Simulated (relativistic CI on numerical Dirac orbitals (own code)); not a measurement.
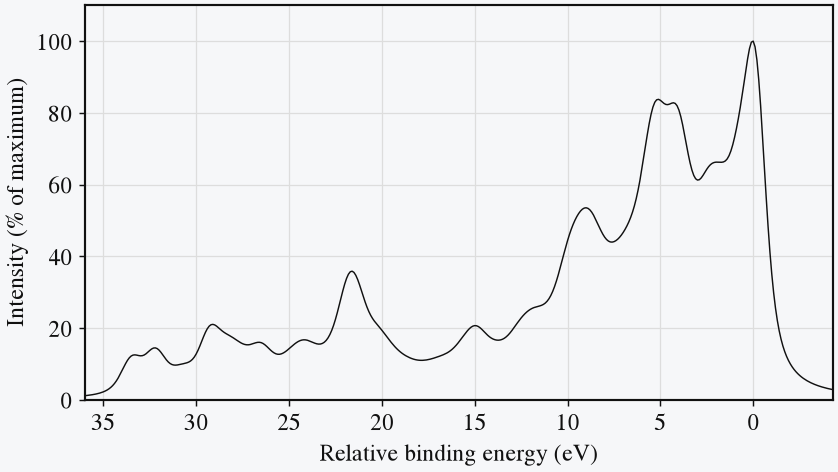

3p photoemission of nominal Co³⁺ (d⁶) with U_dd = 5.9, U_pd = 6.5, 10Dq = 0.55 (ligand 1.4), V(eg) = 1.95, V(t2g) = −1.05 eV, final-state hopping scaled by 1. Charge-transfer multiplet model of a cubic metal–ligand cluster, up to 2 ligand holes (L), atomic integrals computed for Dirac–Coulomb–Breit ions and scaled by 0.9, 20 K, Voigt broadening (Lorentzian 0.9 eV, Gaussian 0.8 eV). Energies are counted from the highest peak in the lower part of the range.

### Estimate the charge-transfer energy Δ and the make-up of the ground state.

Δ = 1.3 eV, below U_dd, on the charge-transfer side of the Zaanen–Sawatzky–Allen scheme. The ground state is 64 % d⁶, 34 % d⁷L and 2 % d⁸L², with 6.39 d electrons and S = 2.00. The main maxima lie at 0.0 eV (100), 5.1 eV (84), 9.0 eV (54), 15.0 eV (21), 21.6 eV (36), 24.2 eV (17), 26.6 eV (16), 29.1 eV (21) and 32.2 eV (14), heights in % of the largest.
